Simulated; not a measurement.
# Simulated STM of Al(110) with every third atom of each close-packed row removed

What would an STM show on Al(110) with every third atom of each close-packed row removed at several biases?

Calculated with an electronic-structure code; plane-wave DFT, PBEsol, built-in PAW, in the first sound run; inputs show where later runs differ.

### Step 1. The starting structure

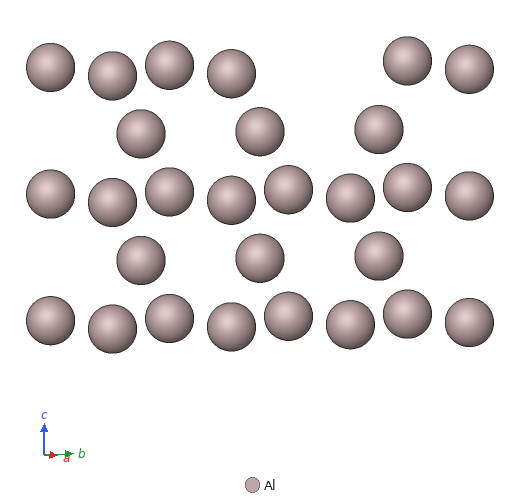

The cell as given, from the side, with the c axis up (aluminium light grey). Some periodic images of atoms are drawn too.

The cell holds 14 atoms: 14 Al. Its edges and angles: a = 4.050 Å, b = 8.591 Å, c = 22.728 Å, α = 90.0°, β = 90.0°, γ = 90.0°. Vacuum lies along c.

### Step 2. Relaxing the slab

The structure is relaxed first, because levels and dipoles at a surface follow the positions of the outer atoms.

Input file input.yaml:

```yaml
crystal:
  lattice:
    - [4.05, 0.0, 0.0]
    - [0.0, 8.5913473914, 0.0]
    - [0.0, 0.0, 22.7275649276]
  atoms:
    - { symbol: Al, position: [0.0, 0.0, 0.3739951916] }
    - { symbol: Al, position: [0.0, 0.33333333, 0.3739951916] }
    - { symbol: Al, position: [0.0, 0.66666667, 0.3739951916] }
    - { symbol: Al, position: [0.5, 0.16666667, 0.4369975958] }
    - { symbol: Al, position: [0.5, 0.5, 0.4369975958] }
    - { symbol: Al, position: [0.5, 0.83333333, 0.4369975958] }
    - { symbol: Al, position: [0.0, 0.0, 0.5] }
    - { symbol: Al, position: [0.0, 0.33333333, 0.5] }
    - { symbol: Al, position: [0.0, 0.66666667, 0.5] }
    - { symbol: Al, position: [0.5, 0.16666667, 0.5630024042] }
    - { symbol: Al, position: [0.5, 0.5, 0.5630024042] }
    - { symbol: Al, position: [0.5, 0.83333333, 0.5630024042] }
    - { symbol: Al, position: [0.0, 0.0, 0.6260048084] }
    - { symbol: Al, position: [0.0, 0.33333333, 0.6260048084] }
kpoints:
  mp_grid: { grid: [7, 4, 1] }
hamiltonian:
  xc: pbesol
scf:
  occupations: { method: fermi_dirac, width: 0.1 }
  convergence: { dr2_threshold: 1.0e-08 }
efield:
  axis: 3
  dipole_correction: true
  ramp_position: 0.97
  ramp_width: 0.06
relax:
  f_tol: 0.015
  max_steps: 90
  constraints: [{ sites: [0, 1, 2, 3, 4, 5] }]
output:
  write_potential: true
  write_density: true
  volumetric_format: npy
```

On the command line:

```sh
$ dft run input.yaml --threads 2 --pin off --max-ram 3072MiB --backend cpu --events-out ev --progress --plain --runs-dir out
```

Numbers of over 12 decimals in the logs are rounded to 6 here.

The program printed:

```text
Engine: dft, aarch64-unknown-linux-gnu
Pseudopotentials: kind: paw
Pseudopotential: Al, paw, valence charge 3, recommended cutoff 420 eV (normal), Al.paw
Functional definition: PBEsol
  exchange = pbesol_x
  correlation = pbesol_c
Crystal: 14 atoms, lattice volume = 790.805 Å³
Basis set: ecut = 420 eV, 15499 PW (Γ), exchange–correlation on 60×120×320 points (8 copies of the dense FFT grid, shifted against one another)
Bands: 35, of which v1, the nominal top of the filled ones, is band 21 counted from 1 (20 counted from 0)
Symmetry: 4 space group operations
Space group: Pmm2 (ITA 25), of the structure as read, at distance tolerance 9.2e-5 Å
k-points: 12 of 28
Non-local potential: Al, projectors of the file, l = 0: 2, l = 1: 2, l = 2: 1
PAW form: soft (Blöchl's): semilocal exchange-correlation on the pseudo side does not see the compensation charge
PAW frozen core: Al, regenerated for the run's functional, and the local potential with it (the file was generated under x = pbe(κ = 0.804, μ = 0.219515), c = pbe(β = 0.066725))
PAW one-centre angular grid: Al, 110 points (default); XC on 64 Gauss nodes
Initial density: superposition of atomic densities (neutral atoms: chi_scale 0, normalization atom), corrected by the library's trained network
Initial wavefunctions: pseudopotential atomic-orbital guess
Functional: x = pbesol(κ = 0.804, μ = 0.123457), c = pbesol(β = 0.046)
SCF iter   1: F=—  HF=-7338.491457 eV  |F-HF|=—  |Δ(HF+E_count)|=         —  Δρ=1.32e-3  dr2=1.28e-1  ethr=1.77e-3  p=0.005 e·Å  D=1.11e-3 V/Å  ΔV_dip=-0.03 eV  dr2_dipole=5.72e-2  V_vac-E_F(+/−)=4.05/4.08 eV  ⟨swp⟩=10.8  Hψ=2720  notcnv=0
efield: sawtooth ramp at fractional position 0.9700 (set: `efield.ramp_position`, or a place that a band, a saddle search or an elastic batch's reference lends), width 0.0600; the density the first Hamiltonian is built on has a dipole p = 0.005 e·Å; the dipole correction subtracts the counter field D = 1.11e-3 V/Å, which shifts the + side's vacuum level by -0.03 eV against the − side's; the planar-averaged density in the ramp window peaks in size at 8.5e-6 e/Å³
preconditioner: auto → LDOS  [metal: Δε(μ)=0.041 eV  Ē_g=5.860 eV  σ=0.100 eV  W_gap=0.10  n_scr=54 (ndim 8)  ℏωp=8.6 eV  f_vac=0.550  D(μ)=5.68/eV (n_scr^D=22)  β→1.0]
SCF iter   2: F=—  HF=-7338.488596 eV  |F-HF|=—  |Δ(HF+E_count)|=   2.86e-3  Δρ=3.99e-4  dr2=5.58e-3  ethr=3.04e-4  p=-0.034 e·Å  D=-7.68e-3 V/Å  ΔV_dip=0.17 eV  dr2_dipole=1.82e-3  V_vac-E_F(+/−)=4.20/4.03 eV  ⟨swp⟩=2.5  Hψ=552  notcnv=0  defer=2
SCF iter   3: F=—  HF=-7338.488892 eV  |F-HF|=—  |Δ(HF+E_count)|=   2.96e-4  Δρ=9.80e-5  dr2=2.05e-4  ethr=1.33e-5  p=-0.025 e·Å  D=-5.81e-3 V/Å  ΔV_dip=0.13 eV  dr2_dipole=5.63e-5  V_vac-E_F(+/−)=4.19/4.06 eV  ⟨swp⟩=2.8  Hψ=711  notcnv=0  defer=2
SCF iter   4: F=—  HF=-7338.488939 eV  |F-HF|=—  |Δ(HF+E_count)|=   4.70e-5  Δρ=2.21e-5  dr2=1.40e-5  ethr=4.89e-7  p=-0.027 e·Å  D=-6.10e-3 V/Å  ΔV_dip=0.14 eV  dr2_dipole=9.35e-7  V_vac-E_F(+/−)=4.20/4.06 eV  ⟨swp⟩=2.6  Hψ=723  notcnv=0  defer=2
SCF iter   5: F=—  HF=-7338.489065 eV  |F-HF|=—  |Δ(HF+E_count)|=   1.26e-4  Δρ=6.98e-6  dr2=1.42e-6  ethr=3.34e-8  p=-0.027 e·Å  D=-6.11e-3 V/Å  ΔV_dip=0.14 eV  dr2_dipole=5.83e-9  V_vac-E_F(+/−)=4.20/4.06 eV  ⟨swp⟩=2.3  Hψ=680  notcnv=0  defer=2
SCF iter   6: F=—  HF=-7338.489076 eV  |F-HF|=—  |Δ(HF+E_count)|=   1.14e-5  Δρ=1.44e-6  dr2=3.27e-8  ethr=3.39e-9  p=-0.027 e·Å  D=-6.12e-3 V/Å  ΔV_dip=0.14 eV  dr2_dipole=2.98e-9  V_vac-E_F(+/−)=4.20/4.06 eV  ⟨swp⟩=2.2  Hψ=675  notcnv=0  defer=2
SCF iter   7: F=-7338.489077 eV  HF=-7338.489077 eV  |F-HF|=7.61e-9  |Δ(HF+E_count)|=   6.52e-8  Δρ=3.18e-7  dr2=2.58e-9  ethr=2.38e-11  p=-0.027 e·Å  D=-6.13e-3 V/Å  ΔV_dip=0.14 eV  dr2_dipole=6.56e-12  V_vac-E_F(+/−)=4.20/4.06 eV  ⟨swp⟩=10.3  Hψ=2927  notcnv=0
SCF 1 converged in 7 iterations: F = -7338.489077 eV  dr2 = 2.58e-9
  greatest PAW one-centre occupation: 0.508 electrons in one spin orbital (limit 2), on the Al atom at site 12 (counted from 0), in its partial waves of l = 0
relax step   1: F+E_penalty+E_count = -7338.48907656 eV  Δ(F+E_penalty+E_count) = +0.000e0 eV  max|allowed force component| = 4.694e-1 eV/Å  Δτ_max = 0.0000 Å  (7 SCF iters, accepted)
Initial density: handed on by an earlier stage of this run
Initial wavefunctions: those handed on with the density
iter 1 solved again at ethr=1.87e-4 eV; its pass at ethr=3.10e-3 eV (dr2=7.84e-2 eV) is discarded
SCF iter   1: F=—  HF=-7338.638760 eV  |F-HF|=—  |Δ(HF+E_count)|=         —  Δρ=1.67e-3  dr2=9.28e-2  ethr=1.87e-4  p=-0.027 e·Å  D=-6.13e-3 V/Å  ΔV_dip=0.14 eV  dr2_dipole=1.24e-3  V_vac-E_F(+/−)=4.25/4.11 eV  ⟨swp⟩=1.3  Hψ=2036  notcnv=0  defer=2
efield: sawtooth ramp at fractional position 0.9700 (set: `efield.ramp_position`, or a place that a band, a saddle search or an elastic batch's reference lends), width 0.0600; the density the first Hamiltonian is built on has a dipole p = -0.027 e·Å; the dipole correction subtracts the counter field D = -6.13e-3 V/Å, which shifts the + side's vacuum level by +0.14 eV against the − side's; the planar-averaged density in the ramp window peaks in size at 9.2e-8 e/Å³
eigensolver tolerance schedule calibrated: the retry pair's looser diagonalisation under-reported the residual by θ = 0.16 (0.13/decade); ethr = c·dr2/N_el runs at the constant in force after the calibration composes with the one it found (an armed cap, an earlier calibration), c = 6.2e-2
preconditioner: auto → LDOS  [metal: Δε(μ)=0.083 eV  Ē_g=5.940 eV  σ=0.100 eV  W_gap=0.20  n_scr=54 (ndim 8)  ℏωp=8.6 eV  f_vac=0.558  D(μ)=5.70/eV (n_scr^D=22)  β→1.0]
SCF iter   2: F=—  HF=-7338.624827 eV  |F-HF|=—  |Δ(HF+E_count)|=   1.39e-2  Δρ=6.87e-4  dr2=1.63e-2  ethr=1.36e-4  p=-0.027 e·Å  D=-6.28e-3 V/Å  ΔV_dip=0.14 eV  dr2_dipole=1.00e-3  V_vac-E_F(+/−)=4.21/4.07 eV  ⟨swp⟩=2.0  Hψ=645  notcnv=0  defer=2
SCF iter   3: F=—  HF=-7338.623140 eV  |F-HF|=—  |Δ(HF+E_count)|=   1.69e-3  Δρ=1.40e-4  dr2=6.25e-4  ethr=2.39e-5  p=-0.031 e·Å  D=-7.18e-3 V/Å  ΔV_dip=0.16 eV  dr2_dipole=6.60e-7  V_vac-E_F(+/−)=4.24/4.08 eV  ⟨swp⟩=2.2  Hψ=680  notcnv=0  defer=2
SCF iter   4: F=—  HF=-7338.623087 eV  |F-HF|=—  |Δ(HF+E_count)|=   5.21e-5  Δρ=2.60e-5  dr2=1.72e-5  ethr=9.19e-7  p=-0.031 e·Å  D=-7.07e-3 V/Å  ΔV_dip=0.16 eV  dr2_dipole=6.09e-7  V_vac-E_F(+/−)=4.24/4.08 eV  ⟨swp⟩=2.7  Hψ=775  notcnv=0  defer=2
[...]
SCF iter   5: F=—  HF=-7338.633844 eV  |F-HF|=—  |Δ(HF+E_count)|=   1.42e-5  Δρ=2.15e-6  dr2=8.97e-8  ethr=3.08e-9  p=-0.031 e·Å  D=-7.08e-3 V/Å  ΔV_dip=0.16 eV  dr2_dipole=4.28e-11  V_vac-E_F(+/−)=4.24/4.08 eV  ⟨swp⟩=2.6  Hψ=754  notcnv=0  defer=3
SCF iter   6: F=-7338.633844 eV  HF=-7338.633844 eV  |F-HF|=1.73e-8  |Δ(HF+E_count)|=   8.91e-8  Δρ=5.12e-7  dr2=5.63e-9  ethr=2.38e-11  p=-0.031 e·Å  D=-7.08e-3 V/Å  ΔV_dip=0.16 eV  dr2_dipole=1.72e-10  V_vac-E_F(+/−)=4.24/4.08 eV  ⟨swp⟩=10.8  Hψ=2979  notcnv=0
SCF 3 converged in 6 iterations: F = -7338.633844 eV  dr2 = 5.63e-9
  greatest PAW one-centre occupation: 0.495 electrons in one spin orbital (limit 2), on the Al atom at site 13 (counted from 0), in its partial waves of l = 0
relax step   3: F+E_penalty+E_count = -7338.63384379 eV  Δ(F+E_penalty+E_count) = -1.064e-2 eV  max|allowed force component| = 3.056e-2 eV/Å  Δτ_max = 0.0563 Å  (6 SCF iters, accepted)
SCF iter   1: F=—  HF=-7338.634259 eV  |F-HF|=—  |Δ(HF+E_count)|=         —  Δρ=1.10e-4  dr2=5.07e-4  ethr=3.78e-6  p=-0.031 e·Å  D=-7.08e-3 V/Å  ΔV_dip=0.16 eV  dr2_dipole=4.61e-7  V_vac-E_F(+/−)=4.24/4.08 eV  ⟨swp⟩=2.0  Hψ=1029  notcnv=0  defer=3
efield: sawtooth ramp at fractional position 0.9700 (set: `efield.ramp_position`, or a place that a band, a saddle search or an elastic batch's reference lends), width 0.0600; the density the first Hamiltonian is built on has a dipole p = -0.031 e·Å; the dipole correction subtracts the counter field D = -7.08e-3 V/Å, which shifts the + side's vacuum level by +0.16 eV against the − side's; the planar-averaged density in the ramp window peaks in size at 1.0e-7 e/Å³
preconditioner: auto → LDOS  [metal: Δε(μ)=0.080 eV  Ē_g=5.939 eV  σ=0.100 eV  W_gap=0.20  n_scr=54 (ndim 8)  ℏωp=8.6 eV  f_vac=0.558  D(μ)=5.70/eV (n_scr^D=22)  β→1.0]
SCF iter   2: F=—  HF=-7338.634161 eV  |F-HF|=—  |Δ(HF+E_count)|=   9.86e-5  Δρ=4.96e-5  dr2=6.47e-5  ethr=1.21e-6  p=-0.031 e·Å  D=-7.17e-3 V/Å  ΔV_dip=0.16 eV  dr2_dipole=1.59e-6  V_vac-E_F(+/−)=4.24/4.08 eV  ⟨swp⟩=2.6  Hψ=716  notcnv=0  defer=3
SCF iter   3: F=—  HF=-7338.634230 eV  |F-HF|=—  |Δ(HF+E_count)|=   6.94e-5  Δρ=8.85e-6  dr2=2.61e-6  ethr=1.54e-7  p=-0.031 e·Å  D=-7.15e-3 V/Å  ΔV_dip=0.16 eV  dr2_dipole=5.58e-9  V_vac-E_F(+/−)=4.24/4.08 eV  ⟨swp⟩=2.4  Hψ=680  notcnv=0  defer=3
SCF iter   4: F=—  HF=-7338.634242 eV  |F-HF|=—  |Δ(HF+E_count)|=   1.17e-5  Δρ=1.61e-6  dr2=7.93e-8  ethr=6.21e-9  p=-0.031 e·Å  D=-7.15e-3 V/Å  ΔV_dip=0.16 eV  dr2_dipole=6.34e-11  V_vac-E_F(+/−)=4.24/4.08 eV  ⟨swp⟩=2.2  Hψ=692  notcnv=0  defer=3
SCF iter   5: F=-7338.634242 eV  HF=-7338.634242 eV  |F-HF|=1.43e-8  |Δ(HF+E_count)|=   7.00e-8  Δρ=4.10e-7  dr2=2.51e-9  ethr=2.38e-11  p=-0.031 e·Å  D=-7.16e-3 V/Å  ΔV_dip=0.16 eV  dr2_dipole=4.15e-11  V_vac-E_F(+/−)=4.24/4.08 eV  ⟨swp⟩=10.2  Hψ=2794  notcnv=0
SCF 4 converged in 5 iterations: F = -7338.634242 eV  dr2 = 2.51e-9
  greatest PAW one-centre occupation: 0.496 electrons in one spin orbital (limit 2), on the Al atom at site 13 (counted from 0), in its partial waves of l = 0
relax step   4: F+E_penalty+E_count = -7338.63424173 eV  Δ(F+E_penalty+E_count) = -3.979e-4 eV  max|allowed force component| = 2.161e-3 eV/Å  Δτ_max = 0.0091 Å  (5 SCF iters, accepted)
NSCF: frozen V_eff on 12 k-points
the band table was solved once a step of the walk had ended and its energy, with any forces and stress, was formed, with the checks that follow a solve (2645 applications of the Hamiltonian). They found nothing against the state; the energy, forces and stress were not computed again (output.eigenvalues in the input reference)
WARN: The input density's exchange-correlation potential varies sharply where the density is thin. Do not read a vacuum level from v_tot or v_xc, or from such a field of the output density. On a cell that repeats whose density bears no net charge and no dipole along the vacuum's axis use v_es (v_loc + v_h of the components); under efield.dipole_correction with no amplitude use v_es + v_field, which holds any external [...]
SCF converged after 5 iterations
Free energy (F): -7338.634242 eV
Harris-Foulkes:  -7338.634242 eV  (|F-HF|=1.43e-8)
Internal energy: -7338.439878 eV  (E = F + TS)
E sigma→0 (E₀):  -7338.537060 eV
Entropy (-TS):   -0.194364 eV (-13.883 meV/atom)
Fermi energy:    -0.586318 eV
Dipole field:    D = -0.007151 V/Å  (p = -0.031251 e·Å, saw-weighted, corrected)
Work function:   Φ+ = 4.2387 eV   Φ− = 4.0761 eV
Levels:          The Fermi level and band energies are counted from a zero that moves with the ramp; work functions are not
--- Per-component energies (eV) ---
  E_band       = -192.957813
  E_kinetic    = 299.486772
  E_local      = -8419.286045  (includes V_loc(G=0)·N_el)
  E_nonlocal   = 148.309692
  E_hartree    = 4110.011463
  E_xc         = -538.695757
  E_vxc        = -391.152219  (∫ρ·V_xc dr)
  E_paw        = -6365.428995  (= ΣΔE_a)
  E_vpaw       = -50.262869  (= ΣTr[D̂ρ^β])
  E_aug_tail   = -0.000034  (compensation charges beyond the density's cutoff)
  E_efield     = 0.000112  (sawtooth field / dipole correction)
  E_vefield    = -0.075648  (∫n·V_field dr)
  E_ewald      = 3426.894967
  E_core_change = 0.267946  (= ΣΔE_core)
  E_smearing   = -0.194364  (= −TS)
  E_closure    = 0.000000  (closes the sum)
  Σ components = -7338.634242   (vs F -7338.634242, Δ=0.00e0)
--- Forces (eV/Å), atoms counted from 1 ---
  atom   1  Al     0.00000000    -0.07427294     0.22838044
  atom   2  Al     0.00000000     0.07427294     0.22838044
  atom   3  Al     0.00000000     0.00000000     0.33091101
  atom   4  Al    -0.00000000     0.00000000    -0.42162898
  atom   5  Al    -0.00000000     0.11887981    -0.18336808
  atom   6  Al    -0.00000000    -0.11887981    -0.18336808
  atom   7  Al     0.00000000     0.00108533     0.00167612
  atom   8  Al    -0.00000000    -0.00108533     0.00167612
  atom   9  Al    -0.00000000     0.00000000    -0.00135353
  atom  10  Al    -0.00000000     0.00000000    -0.00169058
  atom  11  Al     0.00000000    -0.00135503    -0.00026726
  atom  12  Al    -0.00000000     0.00135503    -0.00026726
  atom  13  Al     0.00000000     0.00216089     0.00045210
  atom  14  Al    -0.00000000    -0.00216089     0.00045210
  max |Σ_I F_I| component: 1.54e-5 eV/Å
--- Band table (eV; the first three rows and the last of 12) ---
  k-point 0: bands = [... 17 lower, -1.1569, -0.9938, -0.9586, -0.8089, -0.3924, 0.3097, 0.3827, 0.6143, ... 10 higher]
  k-point 1: bands = [... 17 lower, -1.0267, -0.8363, -0.5288, -0.2293, -0.0831, 0.0865, 0.1222, 0.4782, ... 10 higher]
  k-point 2: bands = [... 17 lower, -0.8944, -0.8652, -0.7096, -0.3067, -0.1113, 0.6621, 1.0242, 1.1043, ... 10 higher]
  k-point 11: bands = [... 17 lower, -2.7052, -2.0803, -1.7010, -1.3772, -1.1106, -0.7066, 0.3204, 0.3820, ... 10 higher]
--- Relaxed structure (4 steps of the walk, 4 accepted, 0 SCFs on fresh bases) ---
  F+E_penalty+E_count = -7338.63424173 eV   max|allowed force component| = 2.161e-3 eV/Å
  atoms:
    - { symbol: Al, position: [0.0, 1.6666666697544891e-9, 0.373995] }
    - { symbol: Al, position: [0.0, 0.333333, 0.373995] }
    - { symbol: Al, position: [0.0, 0.666667, 0.373995] }
    - { symbol: Al, position: [0.5, 0.166667, 0.436998] }
    - { symbol: Al, position: [0.5, 0.500000, 0.436998] }
    - { symbol: Al, position: [0.5, 0.833333, 0.436998] }
    - { symbol: Al, position: [-3.4013450873056478e-18, -0.00661182, 0.496360] }
    - { symbol: Al, position: [-3.4013450873056486e-18, 0.339945, 0.496360] }
    - { symbol: Al, position: [1.409749983297741e-18, 0.666667, 0.501508] }
    - { symbol: Al, position: [0.5, 0.166667, 0.556683] }
    - { symbol: Al, position: [0.5, 0.503216, 0.564410] }
    - { symbol: Al, position: [0.5, 0.830117, 0.564410] }
    - { symbol: Al, position: [-9.501450560530775e-18, 0.0070974, 0.615838] }
    - { symbol: Al, position: [-9.501450560530775e-18, 0.326236, 0.615838] }
```

Elapsed: 1.7 min, on 2 threads of Arm Neoverse N1, shared host; peak memory 0.88 GiB.

Relaxation path:

```csv
step,energy less that of the first step (eV),largest force component (eV/Å)
1,0.0000,0.4694
2,-0.1341,0.0910
3,-0.1448,0.0306
4,-0.1452,0.0022
```

Forces are held to the 4 operations that the run works with; a distortion that breaks them can't arise in this run.

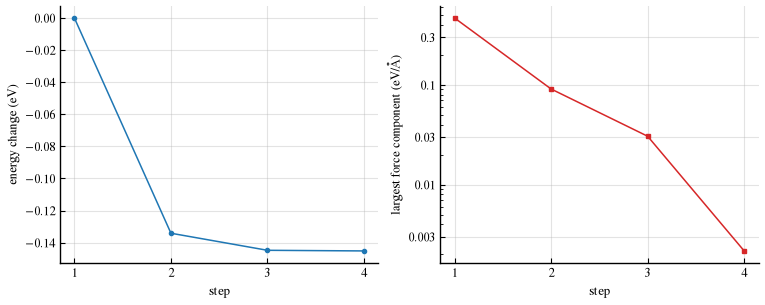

Energy and largest force along the relaxation.

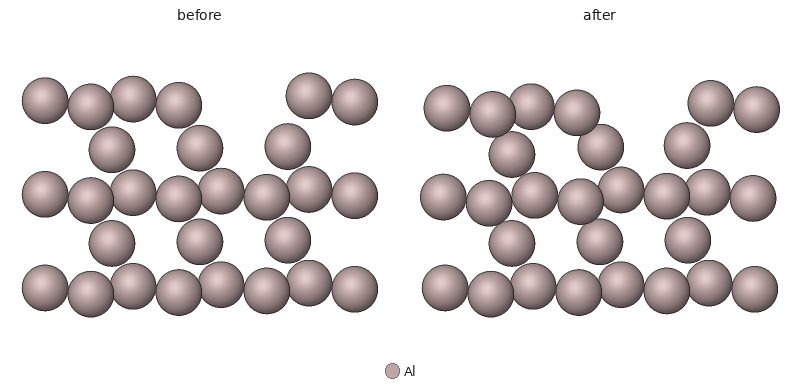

Before and after, at one scale.

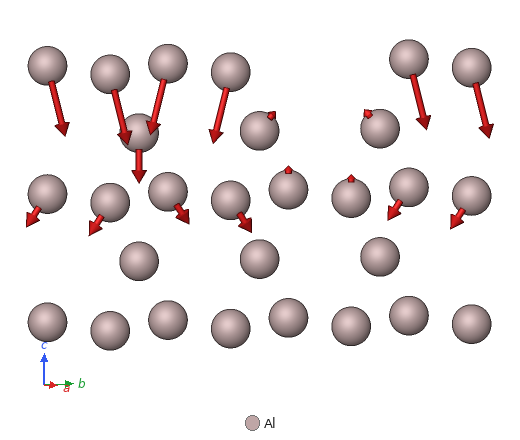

Displacements in the relaxation, exaggerated; the longest in the cell stands for 0.24 Å. Some periodic images of atoms are drawn too.

The atoms that moved most (Å):

```csv
atom,dx,dy,dz,length
Al13,0.000,0.061,-0.231,0.239
Al14,0.000,-0.061,-0.231,0.239
Al10,0.000,0.000,-0.144,0.144
Al8,0.000,0.057,-0.083,0.100
Al7,0.000,-0.057,-0.083,0.100
Al11,0.000,0.028,0.032,0.042
Al12,0.000,-0.028,0.032,0.042
Al9,0.000,0.000,0.034,0.034
```

Final coordinates:

```cif
data_structure
_symmetry_space_group_name_H-M 'P 1'
_symmetry_Int_Tables_number 1
_cell_length_a 4.0500
_cell_length_b 8.5913
_cell_length_c 22.7276
_cell_angle_alpha 90.000
_cell_angle_beta 90.000
_cell_angle_gamma 90.000
_cell_volume 790.80
loop_
_atom_site_label
_atom_site_type_symbol
_atom_site_fract_x
_atom_site_fract_y
_atom_site_fract_z
_atom_site_occupancy
Al1 Al 0.00000 0.00000 0.37400 1
Al2 Al 0.00000 0.33333 0.37400 1
Al3 Al 0.00000 0.66667 0.37400 1
Al4 Al 0.50000 0.16667 0.43700 1
Al5 Al 0.50000 0.50000 0.43700 1
Al6 Al 0.50000 0.83333 0.43700 1
Al7 Al 0.00000 0.99339 0.49636 1
Al8 Al 0.00000 0.33995 0.49636 1
Al9 Al 0.00000 0.66667 0.50151 1
Al10 Al 0.50000 0.16667 0.55668 1
Al11 Al 0.50000 0.50322 0.56441 1
Al12 Al 0.50000 0.83012 0.56441 1
Al13 Al 0.00000 0.00710 0.61584 1
Al14 Al 0.00000 0.32624 0.61584 1
```

This step gave:

- energy at zero smearing: -7338.5371 eV
- work function, upper face: 4.239 eV
- work function, lower face: 4.076 eV
- dipole along the normal: -0.03125 e·Å
- step between the vacuum levels: 0.1625 eV

The relaxation took 4 steps and lowered the energy by 0.15 eV; the largest force on the free atoms ends at 0.0022 eV/Å.

The work function of the upper face is 4.24 eV.

(Continued in part 2 of 3.)

[Logs are printed without paths, hosts, clocks, repeated set-up lines and the standing remarks that a program may print on its own settings, such as how far it seeks lower states.]

[Hosts, paths, dates, database ids (printed as entryN), source tags and the programs' standing remarks are cut or masked in the printed files.]
